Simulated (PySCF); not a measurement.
**C₆H₁₈Si₄: density, localisation and related maps**

```xyz
28

C    -3.2525   -0.7311   -1.1583
C    -2.9229   -0.3824    0.0940
C    -3.2712    0.9589    0.6731
Si   -1.9244   -1.5687    1.1629
Si    0.1377   -0.5319    1.6049
Si    0.8685    0.4000   -0.4229
Si    0.9714   -1.3633   -1.9719
C     2.5592    1.2172   -0.2499
C     2.6925    2.5268   -0.5038
C     3.7146    0.3588    0.1791
H    -3.7991   -0.0444   -1.8173
H    -2.9928   -1.7075   -1.5776
H    -2.3637    1.5116    0.9721
H    -3.8260    1.5818   -0.0454
H    -3.8852    0.8538    1.5832
H    -1.6884   -2.8421    0.4137
H    -2.6450   -1.8811    2.4391
H     1.1433   -1.5285    2.0977
H    -0.0118    0.5298    2.6534
H    -0.1346    1.4120   -0.8837
H     1.8354   -2.4591   -1.4270
H    -0.3901   -1.9266   -2.2259
H     1.5560   -0.9077   -3.2722
H     1.8480    3.1493   -0.8153
H     3.6629    3.0304   -0.4078
H     4.6476    0.9385    0.2524
H     3.8829   -0.4704   -0.5291
H     3.5228   -0.1083    1.1599
```

Geometry: PBE0-D3(BJ)/def2-SVP.

Level of theory: PBE0/pcSseg-1, SCF density, gas phase, non-relativistic in PySCF 2.14.0.

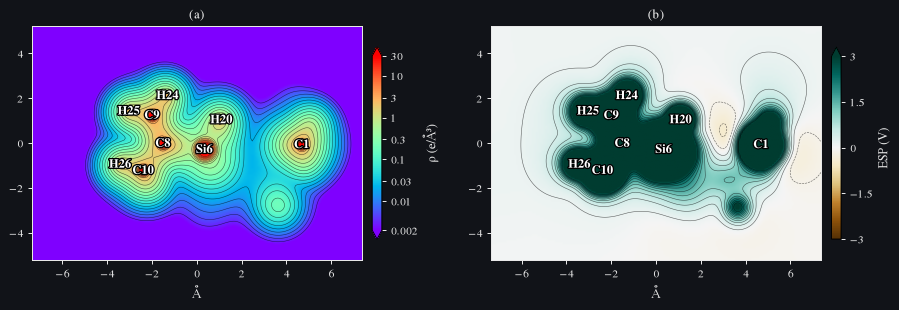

Figure 1. (a) total electron density; (b) molecular electrostatic potential on the plane of atoms C8, C9 and H24.

**Describe what can be read from this map.**

- Atoms in the plane: C, Si and H.
- C–C (1.34 Å): the density is about 2.2 e/Å³ at the midpoint.
- C–Si (1.89 Å): ρ at the midpoint is about 0.92 e/Å³.
- C–H (1.09 Å): the density is about 2 e/Å³ at the midpoint.
- C–C (1.50 Å): the density is about 1.7 e/Å³ at the midpoint.
- Si–H (1.50 Å): ρ at the midpoint is about 0.76 e/Å³.
- In this plane, outside the dense part of the molecule, the potential is most negative (−0.5 V) near C2, which lies off the plane.

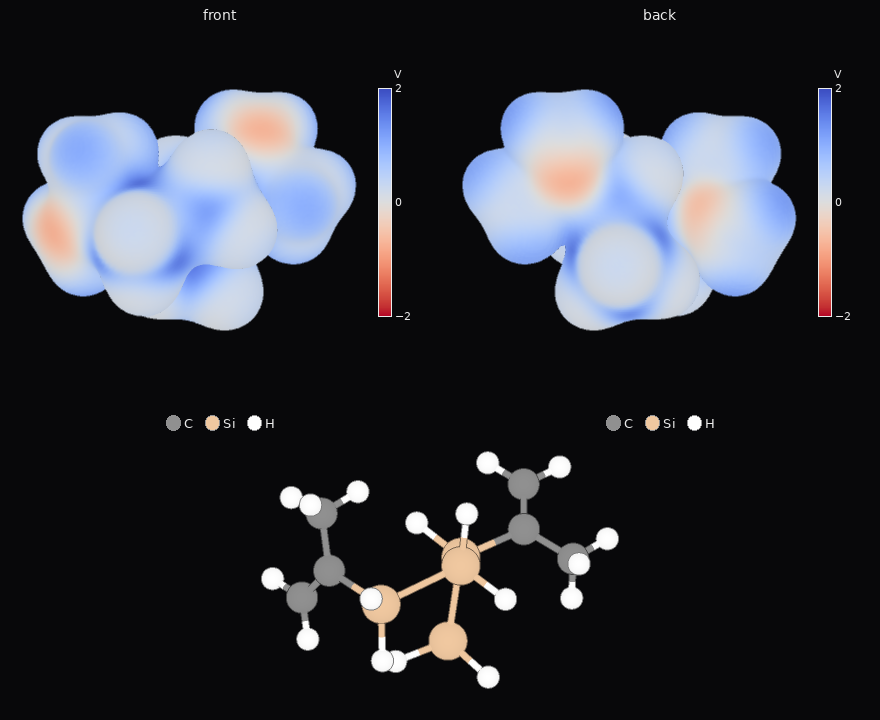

Figure 2. The electrostatic potential painted on the density surface at 0.004 e/bohr³, seen from the front and from behind; the colour scale runs from red (negative) to blue (positive). The bare structure is drawn below in the same view.

**Describe the electrostatic potential map.**

The most negative region (about −0.7 V) lies over the π face of C1, C2, C8 and C9, the most positive (about +1.5 V) over Si4, Si5 and Si7.

Cost: the PBE0/pcSseg-1 NMR shielding run behind this (28 atoms in its input) took 1.7 min on one thread of Arm Neoverse V2, with a peak memory of 1.5 GiB. The host was shared, so the time is rough.
